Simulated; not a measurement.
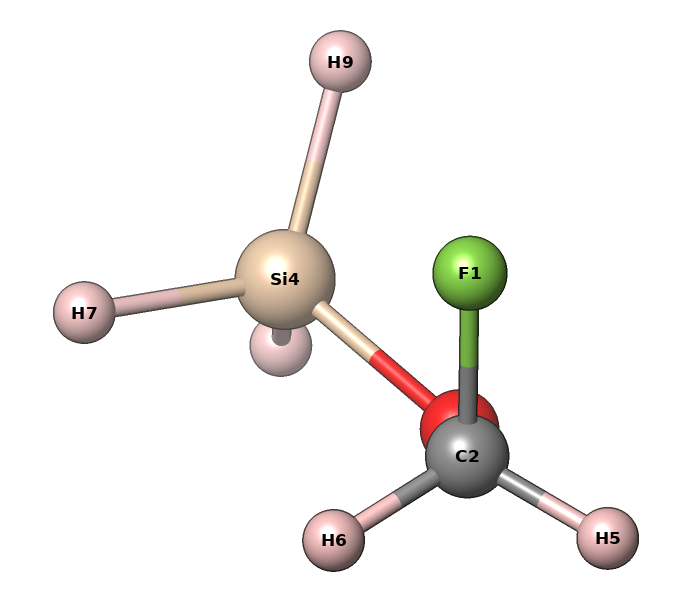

O3 lies behind C2. The molecule seen nearly along the C2–O3 bond, C2 in front. Distant atoms are faded towards the background colour. The geometry was computed by an optimisation with PBE-D4/def2-SVP. No frequency run is at hand to confirm it as a minimum.

Question: What is the torsion angle F1–C2–O3–Si4? The sign is positive where the front bond must turn clockwise to cover the back bond.

Answer: −52°, synclinal (gauche).

Time and hardware: the run behind this (9 atoms in its input) took 14 s (wall time) on 2 threads of Arm Neoverse V1. The host was shared, and the program was a development build.
